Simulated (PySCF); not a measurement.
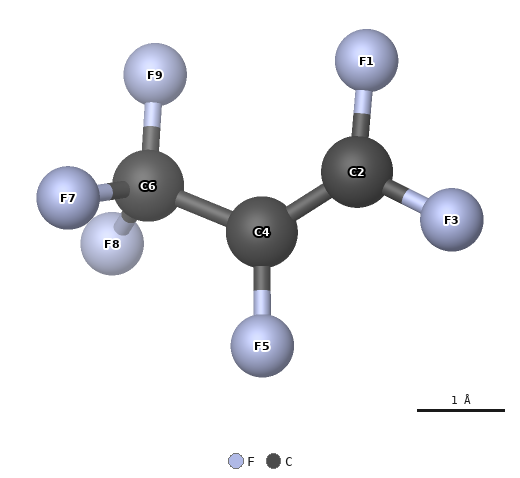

Fig. 1: The input geometry of run A (ball-and-stick view, seen at a tilt; atoms are numbered from 1 in the order of the input). Bond lengths as drawn: C–C 1.34 to 1.50 Å and C–F 1.30 to 1.33 Å.

# Two runs on C$_{3}$F$_{6}$

System: C$_{3}$F$_{6}$ (hexafluoropropylene).
Method of run A: TDDFT PBE0/def2-SVP, vertical, gas phase, core orbitals frozen in the response (PySCF 2.14.0).

The geometry comes from this level: PBE0-D3(BJ)/def2-SVP. Text and figures count atoms from 1; the logs count them from 0 in places.

## Input, run A
```
{"job": {"kind": "uv", "xc": "PBE0", "basis": "def2-SVP"}, "charge": 0, "multiplicity": 1}
F      1.191459     0.837770    -1.542355
C      1.328115     0.157054    -0.443648
F      2.574352    -0.097450    -0.169357
C      0.323285    -0.246916     0.337274
F      0.591039    -0.926318     1.446005
C     -1.139163     0.008172     0.125850
F     -1.615083     0.833748     1.058159
F     -1.818795    -1.132545     0.220409
F     -1.374865     0.545807    -1.065356
```

The first line tells a small driver script what to run in PySCF; the rest is the geometry in Å.

Command:
```bash
OMP_NUM_THREADS=1 python <driver script> task.json out
```

Hardware: 1 CPU thread, shared host.

## Output (run A)
```
coarse grid: 9776 points
cycle   1  E = -711.7777599019  dE =  1.748e+00  |g| = 1.142e+00  |ddm| = 3.506e+00
cycle   2  E = -711.5073978788  dE =  2.704e-01  |g| = 1.739e+00  |ddm| = 2.136e+00
cycle   3  E = -712.0008138004  dE = -4.934e-01  |g| = 9.559e-02  |ddm| = 1.341e+00
cycle   4  E = -712.0017964555  dE = -9.827e-04  |g| = 5.847e-02  |ddm| = 1.062e-01
cycle   5  E = -712.0024038880  dE = -6.074e-04  |g| = 9.230e-03  |ddm| = 4.985e-02
cycle   6  E = -712.0024172454  dE = -1.336e-05  |g| = 3.738e-03  |ddm| = 1.116e-02
cycle   7  E = -712.0024201868  dE = -2.941e-06  |g| = 9.854e-04  |ddm| = 4.224e-03
final grid: 103248 points
cycle   8  E = -712.0953880254  dE = -3.067e-05  |g| = 6.865e-03  |ddm| = 1.871e-02
cycle   9  E = -712.0953789542  dE =  9.071e-06  |g| = 1.019e-02  |ddm| = 1.200e-02
cycle  10  E = -712.0953961870  dE = -1.723e-05  |g| = 3.138e-04  |ddm| = 7.249e-03
cycle  11  E = -712.0953961973  dE = -1.035e-08  |g| = 2.146e-04  |ddm| = 4.108e-04
cycle  12  E = -712.0953962053  dE = -7.987e-09  |g| = 2.944e-05  |ddm| = 1.815e-04
cycle  13  E = -712.0953962055  dE = -1.519e-10  |g| = 1.439e-05  |ddm| = 3.862e-05
converged SCF energy = -712.0953962055

Static polarisability (au): isotropic 31.959, principal 23.134 30.027 42.715

Singlet excitations
state   eV       nm        f      main configurations
  1   7.3510    168.7   0.00261   H->L+1 0.99
  2   7.8033    158.9   0.40770   H->L 0.96
  3   9.2438    134.1   0.00336   H-1->L 0.95
  4   9.8090    126.4   0.04272   H->L+2 0.96
  5  10.3699    119.6   0.00223   H-2->L 0.98
  6  10.5518    117.5   0.00047   H-3->L 0.78, H-5->L 0.17
  7  10.8287    114.5   0.01870   H-1->L+1 0.92
  8  10.8803    114.0   0.01608   H-4->L 0.95
  9  11.0872    111.8   0.00014   H->L+3 0.76, H-5->L 0.13
 10  11.1176    111.5   0.00006   H-5->L 0.59, H->L+3 0.20, H-3->L 0.14

Triplet excitations (Tamm-Dancoff, eV): 4.3795 6.7381 8.7386 8.9971
```

For run B the input was changed thus:
```diff
-"basis": "def2-SVP"
+"basis": "aug-cc-pVDZ"
```

How does run B compare with run A?

The total energy of run B is 400.9 kcal/mol lower, which measures the change of settings and not a stability. The HOMO goes from −8.11 to −8.28 eV. The LUMO goes from −0.36 to −0.54 eV. The lowest excitation goes from 7.35 to 6.80 eV. The strongest computed line goes from 7.80 to 7.59 eV (the strongest in each run, whichever transition that is). Diffuse functions give room to the loosely bound empty orbitals, which lowers the LUMO. The number of SCF iterations is the same. The basis functions go from 126 to 207.

## Output (run B)
```
coarse grid: 9776 points
cycle   1  E = -712.5431231579  dE =  1.849e+00  |g| = 1.034e+00  |ddm| = 6.098e+00
cycle   2  E = -712.3146142184  dE =  2.285e-01  |g| = 1.601e+00  |ddm| = 3.905e+00
cycle   3  E = -712.7272667206  dE = -4.127e-01  |g| = 9.852e-02  |ddm| = 2.432e+00
cycle   4  E = -712.7284147164  dE = -1.148e-03  |g| = 5.364e-02  |ddm| = 2.080e-01
cycle   5  E = -712.7289049072  dE = -4.902e-04  |g| = 1.172e-02  |ddm| = 8.491e-02
cycle   6  E = -712.7289281312  dE = -2.322e-05  |g| = 3.155e-03  |ddm| = 2.082e-02
cycle   7  E = -712.7289300280  dE = -1.897e-06  |g| = 1.184e-03  |ddm| = 6.621e-03
final grid: 103248 points
cycle   8  E = -712.7343389197  dE = -4.720e-05  |g| = 7.540e-03  |ddm| = 1.192e-01
cycle   9  E = -712.7343269486  dE =  1.197e-05  |g| = 1.156e-02  |ddm| = 3.014e-02
cycle  10  E = -712.7343488761  dE = -2.193e-05  |g| = 4.264e-04  |ddm| = 1.575e-02
cycle  11  E = -712.7343488955  dE = -1.942e-08  |g| = 2.978e-04  |ddm| = 1.227e-03
cycle  12  E = -712.7343489094  dE = -1.396e-08  |g| = 4.287e-05  |ddm| = 3.741e-04
cycle  13  E = -712.7343489097  dE = -2.833e-10  |g| = 1.457e-05  |ddm| = 1.013e-04
converged SCF energy = -712.7343489097

Static polarisability (au): isotropic 42.447, principal 32.964 40.911 53.465

Singlet excitations
state   eV       nm        f      main configurations
  1   6.7967    182.4   0.00714   H->L+1 0.69, H->L+2 0.25
  2   7.2660    170.6   0.01024   H->L+2 0.66, H->L+1 0.28
  3   7.5925    163.3   0.38650   H->L 0.95
  4   8.2364    150.5   0.00361   H->L+3 0.94
  5   8.4466    146.8   0.00542   H->L+4 0.97
  6   8.7914    141.0   0.00138   H->L+5 0.72, H->L+8 0.13
  7   9.2510    134.0   0.00088   H-1->L 0.50, H->L+8 0.26
  8   9.3482    132.6   0.01589   H-1->L 0.39, H->L+6 0.30, H->L+8 0.16
  9   9.3759    132.2   0.00004   H->L+6 0.59, H->L+8 0.27
 10   9.5614    129.7   0.01330   H->L+7 0.87, H->L+8 0.10

Triplet excitations (Tamm-Dancoff, eV): 4.3749 6.3146 6.9792 8.1804
```

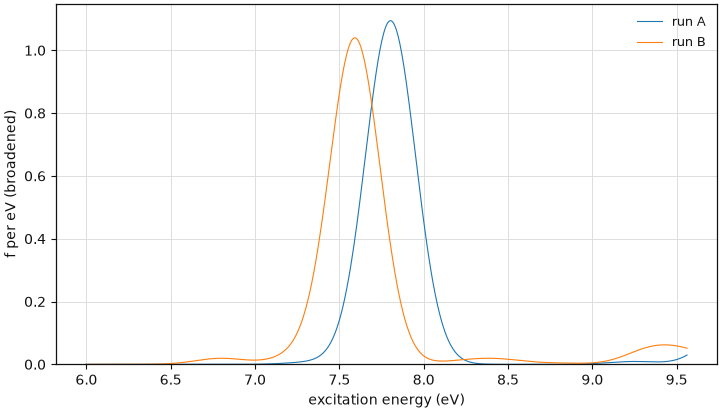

Fig. 2: Absorption of the two runs from their computed states, each broadened by a Gaussian of 0.35 eV full width; the range ends where the shorter list of states ends.

## The two runs side by side

| quantity | run A | run B |
| --- | --- | --- |
| outcome | converged | converged |
| total energy (hartree) | −712.095396 | −712.734349 |
| HOMO (eV) | −8.11 | −8.28 |
| LUMO (eV) | −0.36 | −0.54 |
| dipole moment (D) | 1.06 | 1.05 |
| lowest excitation (eV) | 7.35 | 6.80 |
| SCF iterations | 13 | 13 |
| strongest computed line (eV) | 7.80 | 7.59 |
| basis functions | 126 | 207 |
| wall time (shared host) | 22 s | 47 s |

Hardware used for the timed runs behind this: one thread of Arm Neoverse V2. The machines were shared with other jobs.
